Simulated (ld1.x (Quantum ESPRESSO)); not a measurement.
# Zn: generating and testing a TM potential

Task: generate the file, and judge it by its errors in other configurations, its logarithmic derivatives, its ghosts and its cutoff.

Method: ld1.x (Quantum ESPRESSO) 7.5, PBEsol, scalar-relativistic.

**1. The atom and the settings**

The settings as typed:

```json
{
  "element": "zinc (Zn, Z = 30)",
  "type": "norm-conserving Troullier–Martins (Kleinman–Bylander form)",
  "frozen core": "[Ar]",
  "valence charge": "12",
  "reference configuration": "3d10 4s2 4p0",
  "partial waves": "4p (bound, empty): rc 2.00 bohr; 3d (bound): rc 0.75 bohr; 4s (bound): rc 2.00 bohr",
  "local potential": "the s channel",
  "core correction": "Bessel-smoothed model core inside 0.75 bohr"
}
```

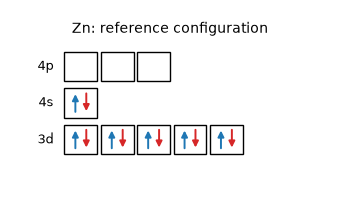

The outer shells as boxes. The arrows follow Hund's rule for the drawing; the calculation itself is spin-unpolarised.

An earlier all-electron run gives the scale for the radii.

All-electron outer shells of the reference configuration (PBEsol, scalar-relativistic, ld1.x):

| shell | level (eV) | outermost node (bohr) | outermost maximum (bohr) |
| --- | --- | --- | --- |
| 3s | -128.92 | 0.28 | 0.59 |
| 3p | -83.26 | 0.25 | 0.59 |
| 3d | -10.17 | – | 0.56 |
| 4s | -6.00 | 0.85 | 2.09 |
| 4p | -1.07 | 0.92 | 3.04 |

**2. Generation**

File Zn.in:

```
 &input
   title='Zn', zed=30., rel=1, dft='PBESOL', iswitch=3,
   config='[Ar] 3d10 4s2 4p0',
   nld=3, rlderiv=2.20, eminld=-3.0, emaxld=5.0, deld=0.02
 /
 &inputp
   pseudotype=2, tm=.true., lloc=0,
   nlcc=.true., new_core_ps=.true., rcore=0.75,
   file_pseudopw='Zn.UPF', file_wfcaegen='ae.wfc', file_wfcncgen='nc.wfc', file_beta='beta', file_chi='chi'
 /
3
4P  2  1   0.00   0.00  2.00  2.00  0.0
3D  3  2  10.00   0.00  0.75  0.75  0.0
4S  1  0   2.00   0.00  2.00  2.00  0.0
 &test
   configts(1)='3d10 4s2 4p0'
 /
```

Command:

```sh
$ ld1.x < Zn.in > Zn.out
```

The output, Zn.out (without the banner and most projector matrices):

```text
     Program LD1 v.7.5
     --------------------------- All-electron run ----------------------------

     Zn
     scalar relativistic calculation

     atomic number is 30.00
     dft =PBESOL   lsd =0 sic =0 latt =0  beta=0.20 tr2=1.0E-14
     Exchange-correlation= PBESOL
                           (   1   4  10   8   0   0   0)
     mesh =1201 r(mesh) =  99.36527 a.u. xmin = -7.00 dx = 0.01250
     1 Ry =  13.60569312 eV, c = 137.03599908

     n l     nl                  e(Ry)          e(Ha)          e(eV)
     1 0     1S 1( 2.00)      -699.5044      -349.7522     -9517.2419
     2 0     2S 1( 2.00)       -85.0583       -42.5292     -1157.2776
     2 1     2P 1( 6.00)       -73.7533       -36.8766     -1003.4647
     3 0     3S 1( 2.00)        -9.4756        -4.7378      -128.9227
     3 1     3P 1( 6.00)        -6.1192        -3.0596       -83.2557
     3 2     3D 1(10.00)        -0.7474        -0.3737       -10.1684
     4 0     4S 1( 2.00)        -0.4408        -0.2204        -5.9977
     4 1     4P 1( 0.00)        -0.0790        -0.0395        -1.0753

     final scf error:  5.9E-15 reached in  28 iterations

     Etot =   -3589.203378 Ry,   -1794.601689 Ha,  -48833.599715 eV

     Ekin =    3645.971382 Ry,    1822.985691 Ha,   49605.967760 eV
     Encl =   -8652.161112 Ry,   -4326.080556 Ha, -117718.648944 eV
     Eh   =    1557.122957 Ry,     778.561478 Ha,   21185.737103 eV
     Exc  =    -140.136604 Ry,     -70.068302 Ha,   -1906.655635 eV

     normalization and overlap integrals

     s(1S/1S) =  1.000000  <r> =   0.0503  <r2> =    0.0034  r(max) =   0.0329
     s(2S/2S) =  1.000000  <r> =   0.2264  <r2> =    0.0604  r(max) =   0.1894
     s(2P/2P) =  1.000000  <r> =   0.1984  <r2> =    0.0483  r(max) =   0.1513
     s(3S/3S) =  1.000000  <r> =   0.6815  <r2> =    0.5371  r(max) =   0.5908
     s(3P/3P) =  1.000000  <r> =   0.7137  <r2> =    0.6024  r(max) =   0.5908
     s(3D/3D) =  1.000000  <r> =   0.9119  <r2> =    1.1332  r(max) =   0.5620
     s(4S/4S) =  1.000000  <r> =   2.6422  <r2> =    8.2026  r(max) =   2.0882
     s(4P/4P) =  1.000000  <r> =   4.2950  <r2> =   22.8714  r(max) =   3.0383

     ------------------------ End of All-electron run ------------------------

     --------------------- Generating NC pseudopotential ---------------------

      Generating local pot.: lloc=0, matching radius rcloc =   2.0000

      Computing core charge for nlcc:

       r > 0.76 : true rho core
      Core charge pseudized with two Bessel functions
      Integrated core pseudo-charge :  10.34

      Wfc   4P  rcut= 2.011  Using Troullier-Martins method

      Wfc   3D  rcut= 0.759  Using Troullier-Martins method

     ------------------- End of pseudopotential generation -------------------

     [... the all-electron block is printed once more ...]


     Computing logarithmic derivative in   2.20907
     Computing logarithmic derivative in   2.20907
     Computing the partial wave expansion
       no projector for channel:   0
     R is outside the sphere for l=    1 j= 0.00
     R is outside the sphere for l=    2 j= 0.00

     ---------------------- Testing the pseudopotential ----------------------

     Zn
     scalar relativistic calculation

     atomic number is 30.00   valence charge is 12.00
     dft =PBESOL   lsd =0 sic =0 latt =0  beta=0.20 tr2=1.0E-14
     mesh =1201 r(mesh) =  99.36527 xmin = -7.00 dx = 0.01250

     n l     nl             e AE (Ry)        e PS (Ry)    De AE-PS (Ry)
     3 2     3D   1(10.00)       -0.74737       -0.74731       -0.00005
     1 0     4S   1( 2.00)       -0.44082       -0.44082        0.00000
     2 1     4P   1( 0.00)       -0.07904       -0.07903       -0.00000

     eps = 7.2E-15  iter = 10

     Etot =   -3589.203378 Ry,   -1794.601689 Ha,  -48833.599715 eV
     Etotps =  -151.870417 Ry,     -75.935208 Ha,   -2066.302286 eV

     Ekin =     206.793789 Ry,     103.396895 Ha,    2813.572840 eV
     Encl =    -196.927430 Ry,     -98.463715 Ha,   -2679.334180 eV
     Ehrt =     122.230286 Ry,      61.115143 Ha,    1663.027758 eV
     Ecxc =     -51.025582 Ry,     -25.512791 Ha,    -694.238405 eV
     (Ecc =     -24.044903 Ry,     -12.022452 Ha,    -327.147574 eV)
     Epseu=    -232.941480 Ry,    -116.470740 Ha,   -3169.330298 eV

     ---------------------- End of pseudopotential test ----------------------
```

Run time: 1.1 s. Hardware: 1 thread of Neoverse-V2, shared host. (Generation and the later configuration tests together.)

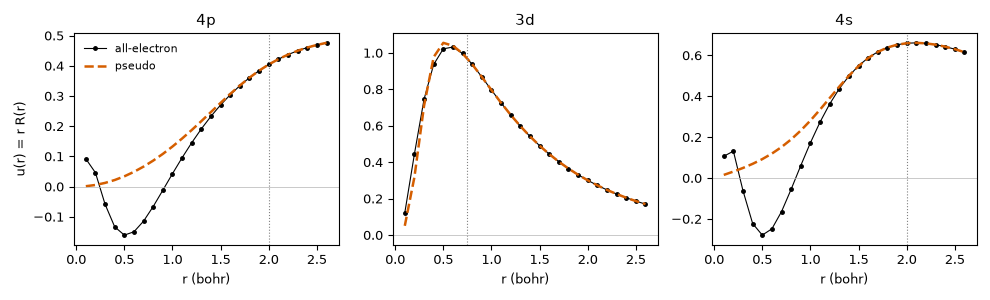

All-electron and pseudo partial waves (4p, 3d, 4s), with the matching radii dotted. The curves join 26 sampled radii, too few to resolve the innermost nodes.

**3. Transferability test**

File Zn.test.in:

```
 &input
   title='Zn', zed=30., rel=1, dft='PBESOL', iswitch=2,
   config='[Ar] 3d10 4s2 4p0'
 /
 &test
   file_pseudo='Zn.UPF', nconf=8,
   configts(1)='3d10 4s2 4p0',
   configts(2)='3d10 4s1 4p0',
   configts(3)='3d10 4s0 4p0',
   configts(4)='3d9 4s0 4p0',
   configts(5)='3d10 4s0 4p1',
   configts(6)='3d10 4s1.5 4p0',
   configts(7)='3d9 4s2 4p0',
   configts(8)='3d8 4s0 4p0'
 /
```

Command:

```sh
$ ld1.x < Zn.test.in > Zn.test.out
```

Zn.test.out, the pseudopotential blocks, each with the warnings that came before it:

```text
     ---------------------- Testing the pseudopotential ----------------------

     Zn
     scalar relativistic calculation

     atomic number is 30.00   valence charge is 12.00
     dft =PBESOL   lsd =0 sic =0 latt =0  beta=0.20 tr2=1.0E-14
     mesh =1201 r(mesh) =  99.36527 xmin = -7.00 dx = 0.01250

     n l     nl             e AE (Ry)        e PS (Ry)    De AE-PS (Ry)
     3 2     3D   1(10.00)       -0.74737       -0.74731       -0.00005
     1 0     4S   1( 2.00)       -0.44082       -0.44082        0.00000
     2 1     4P   1( 0.00)       -0.07904       -0.07903       -0.00000

     eps = 8.4E-15  iter = 10

     Etot =   -3589.203378 Ry,   -1794.601689 Ha,  -48833.599715 eV
     Etotps =  -151.870417 Ry,     -75.935209 Ha,   -2066.302291 eV

     Ekin =     206.793789 Ry,     103.396894 Ha,    2813.572831 eV
     Encl =    -196.927430 Ry,     -98.463715 Ha,   -2679.334181 eV
     Ehrt =     122.230286 Ry,      61.115143 Ha,    1663.027758 eV
     Ecxc =     -51.025582 Ry,     -25.512791 Ha,    -694.238405 eV
     (Ecc =     -24.044903 Ry,     -12.022452 Ha,    -327.147574 eV)
     Epseu=    -232.941480 Ry,    -116.470740 Ha,   -3169.330294 eV

     ---------------------- End of pseudopotential test ----------------------

     ---------------------- Testing the pseudopotential ----------------------

     Zn
     [...]
     n l     nl             e AE (Ry)        e PS (Ry)    De AE-PS (Ry)
     3 2     3D   1(10.00)       -1.45468       -1.44849       -0.00620  !
     1 0     4S   1( 1.00)       -1.02785       -1.02953        0.00168
     2 1     4P   1( 0.00)       -0.56657       -0.56761        0.00103

     eps = 9.0E-16  iter =  9

     Etot =   -3588.475779 Ry,   -1794.237890 Ha,  -48823.700231 eV
     Etotps =  -151.142084 Ry,     -75.571042 Ha,   -2056.392809 eV
     dEtot_ae =       0.727599 Ry
     dEtot_ps =       0.728333 Ry,   Delta E=      -0.000735 Ry

     [...]
     ---------------------- End of pseudopotential test ----------------------

     ---------------------- Testing the pseudopotential ----------------------

     Zn
     [...]
     n l     nl             e AE (Ry)        e PS (Ry)    De AE-PS (Ry)
     3 2     3D   1(10.00)       -2.26633       -2.25420       -0.01214  !
     1 0     4S   1( 0.00)       -1.67795       -1.68453        0.00658  !
     2 1     4P   1( 0.00)       -1.13417       -1.13922        0.00506  !

     eps = 4.7E-17  iter =  9

     Etot =   -3587.127202 Ry,   -1793.563601 Ha,  -48805.351898 eV
     Etotps =  -149.789608 Ry,     -74.894804 Ha,   -2037.991435 eV
     dEtot_ae =       2.076176 Ry
     dEtot_ps =       2.080810 Ry,   Delta E=      -0.004633 Ry

     [...]
     ---------------------- End of pseudopotential test ----------------------

     ---------------------- Testing the pseudopotential ----------------------

     Zn
     [...]
     n l     nl             e AE (Ry)        e PS (Ry)    De AE-PS (Ry)
     3 2     3D   1( 9.00)       -3.72556       -3.80307        0.07751  !
     1 0     4S   1( 0.00)       -2.59338       -2.60277        0.00939  !
     2 1     4P   1( 0.00)       -1.93722       -1.93691       -0.00031

     eps = 3.4E-15  iter =  7

     Etot =   -3584.149866 Ry,   -1792.074933 Ha,  -48764.843178 eV
     Etotps =  -146.784410 Ry,     -73.392205 Ha,   -1997.103633 eV
     dEtot_ae =       5.053512 Ry
     dEtot_ps =       5.086008 Ry,   Delta E=      -0.032495 Ry

     [...]
     ---------------------- End of pseudopotential test ----------------------

     ---------------------- Testing the pseudopotential ----------------------

     Zn
     [...]
     n l     nl             e AE (Ry)        e PS (Ry)    De AE-PS (Ry)
     3 2     3D   1(10.00)       -1.58570       -1.57890       -0.00679  !
     1 0     4S   1( 0.00)       -1.10961       -1.11219        0.00258
     2 1     4P   1( 1.00)       -0.63646       -0.63778        0.00132

     eps = 3.0E-15  iter =  9

     Etot =   -3588.008485 Ry,   -1794.004242 Ha,  -48817.342364 eV
     Etotps =  -150.673812 Ry,     -75.336906 Ha,   -2050.021648 eV
     dEtot_ae =       1.194893 Ry
     dEtot_ps =       1.196605 Ry,   Delta E=      -0.001712 Ry

     [...]
     ---------------------- End of pseudopotential test ----------------------

     ---------------------- Testing the pseudopotential ----------------------

     Zn
     [...]
     n l     nl             e AE (Ry)        e PS (Ry)    De AE-PS (Ry)
     3 2     3D   1(10.00)       -1.08586       -1.08289       -0.00297
     1 0     4S   1( 1.50)       -0.72436       -0.72492        0.00057
     2 1     4P   1( 0.00)       -0.30877       -0.30904        0.00027

     eps = 3.7E-15  iter =  9

     Etot =   -3588.913068 Ry,   -1794.456534 Ha,  -48829.649846 eV
     Etotps =  -151.579956 Ry,     -75.789978 Ha,   -2062.350360 eV
     dEtot_ae =       0.290310 Ry
     dEtot_ps =       0.290462 Ry,   Delta E=      -0.000152 Ry

     [...]
     ---------------------- End of pseudopotential test ----------------------

     ---------------------- Testing the pseudopotential ----------------------

     Zn
     [...]
     n l     nl             e AE (Ry)        e PS (Ry)    De AE-PS (Ry)
     3 2     3D   1( 9.00)       -1.93657       -2.00945        0.07289  !
     1 0     4S   1( 2.00)       -1.17029       -1.16566       -0.00462
     2 1     4P   1( 0.00)       -0.65881       -0.65288       -0.00593  !

     eps = 4.0E-15  iter = 19

     Etot =   -3587.885309 Ry,   -1793.942655 Ha,  -48815.666476 eV
     Etotps =  -150.519925 Ry,     -75.259962 Ha,   -2047.927907 eV
     dEtot_ae =       1.318069 Ry
     dEtot_ps =       1.350492 Ry,   Delta E=      -0.032424 Ry

     [...]
     ---------------------- End of pseudopotential test ----------------------

     Warning: n=3, l=2 expected 0 nodes, found 1
     ---------------------- Testing the pseudopotential ----------------------

     Zn
     [...]
     n l     nl             e AE (Ry)        e PS (Ry)    De AE-PS (Ry)
     3 2     3D   1( 8.00)       -5.38835       -5.60558        0.21723  !
     1 0     4S   1( 0.00)       -3.61692       -3.64875        0.03182  !
     2 1     4P   1( 0.00)       -2.85998       -2.85690       -0.00308

     eps = 1.1E-15  iter =  7

     Etot =   -3579.609029 Ry,   -1789.804514 Ha,  -48703.061946 eV
     Etotps =  -142.098950 Ry,     -71.049475 Ha,   -1933.354702 eV
     dEtot_ae =       9.594349 Ry
     dEtot_ps =       9.771468 Ry,   Delta E=      -0.177118 Ry

     [...]
     ---------------------- End of pseudopotential test ----------------------
```

Energies count from the reference configuration 3d10 4s2 4p0; the error is all-electron less pseudo. A star marks tests that logged a warning.

```tsv
valence configuration	charge	ΔE all-electron (eV)	error AE − PS (meV)
3d10 4s1 4p0	+1	9.899	-10
3d10 4s0 4p0	+2	28.248	-63
3d9 4s0 4p0	+3	68.757	-442
3d10 4s0 4p1	+1	16.257	-23
3d10 4s1.5 4p0	+0.5	3.950	-2.1
3d9 4s2 4p0	+1	17.933	-441
3d8 4s0 4p0 *	+4	130.538	-2410
```

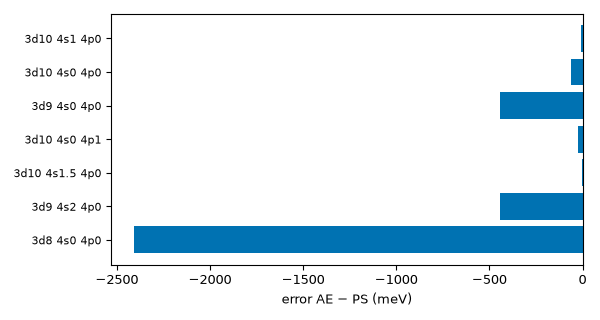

Error of the potential in each test configuration.

**4. Does it scatter like the atom?**

Taken from the files of the generation run. The phase is arctan(r·u′/u) with u = r·R, unwrapped, with energies in Ry. A pole is an energy at which the radial function vanishes at the test radius. The pseudo phase is shifted by a multiple of π to meet the all-electron one at the reference energy. Levels narrower than the energy grid can be missing from the poles. The last column is the largest difference on the grid between −1 and +1 Ry.

```tsv
channel	radius (bohr)	reference (Ry)	poles AE	poles PS	window around the reference with phases within 0.05 rad (Ry)	largest difference near zero (rad)
s	2.21	-0.44	2.23	2.08	below 3.8	0.006
p	2.21	-0.08	3.54	3.52	the whole range	0.004
d	2.21	-0.75	-0.60	-0.60	below 0.8	0.056
```

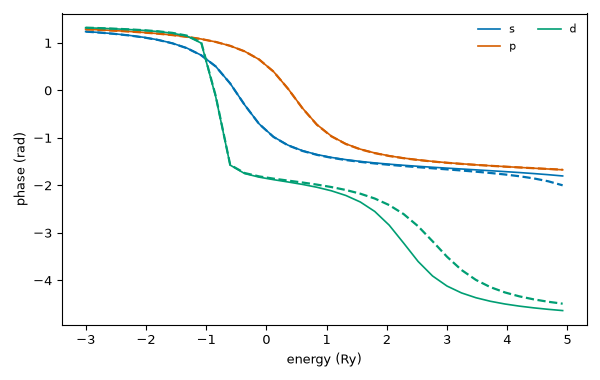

Phases by channel: all-electron solid, pseudo dashed.

**5. Plane-wave convergence, by spherical Bessel functions**

A separate test, outside the generator: the pseudo-atom's Hamiltonian at the reference potential is diagonalised in spherical Bessel functions j_l(qr) that vanish at 20 bohr, with q² up to the cutoff.

All-electron valence levels (Ry): 4p -0.0790, 3d -0.7474, 4s -0.4408. The lowest levels of each channel (Ry) by cutoff; the last column sums, over occupied levels, occupation times the distance from the level at 400 Ry. A positive value at high cutoff is not a bound level.

| cutoff (Ry) | p #1 | d #1 | s #1 | f #1 | Σ f·Δε (mRy) |
| --- | --- | --- | --- | --- | --- |
| 8 | -0.0778 | 0.0672 | -0.4302 | 0.1149 | 8163.2 |
| 18 | -0.0789 | 0.0672 | -0.4382 | 0.1149 | 8147.0 |
| 35 | -0.0790 | 0.0672 | -0.4407 | 0.1149 | 8142.0 |
| 55 | -0.0790 | 0.0671 | -0.4408 | 0.1149 | 8141.3 |
| 90 | -0.0790 | 0.0669 | -0.4408 | 0.1149 | 8139.5 |
| 140 | -0.0790 | 0.0141 | -0.4408 | 0.1149 | 7611.5 |
| 230 | -0.0790 | -0.6788 | -0.4408 | 0.1149 | 682.2 |
| 400 | -0.0790 | -0.7470 | -0.4408 | 0.1149 | 0.0 |

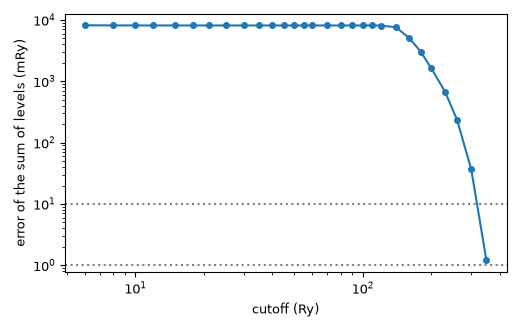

Occupation-weighted error of the valence levels against the cutoff; the dotted lines mark 10 and 1 mRy.

The sum stays within 10 mRy only somewhere over 300 Ry and within 1 mRy only somewhere over 300 Ry. The sum leaves out empty levels, which can need more. Ghost test: no level below the all-electron spectrum of its channel (p, d, s, f tested).

**6. What came out**

| quantity | value |
| --- | --- |
| cutoffs for 10 and 1 mRy, occupied levels | over 300 Ry and over 300 Ry |
| bound ghosts | none found |
| largest test error (AE − PS) | -2410 meV, for 3d8 4s0 4p0 (this test logged a warning) |
| largest phase difference near zero energy, channels read | 0.056 rad |

What this shows: The worst unpolarised test, 3d8 4s0 4p0, is off by 2410 meV on 130.5 eV; by total energies transferability rates as poor. That test lies far up in energy; among those under 40 eV, nearer to bonding, the largest error is 441 meV. The potential is very hard: the looser tolerance needs over 300 Ry. The slowest occupied level is 3d: taken alone it needs over 300 Ry to come within 1 mRy, against 30 Ry for 4s. It is free of bound ghosts as far as tested. Near zero energy the largest phase difference among the channels read is 0.06 rad, in the d channel. These are tests on the free atom; a crystal test is still owed.
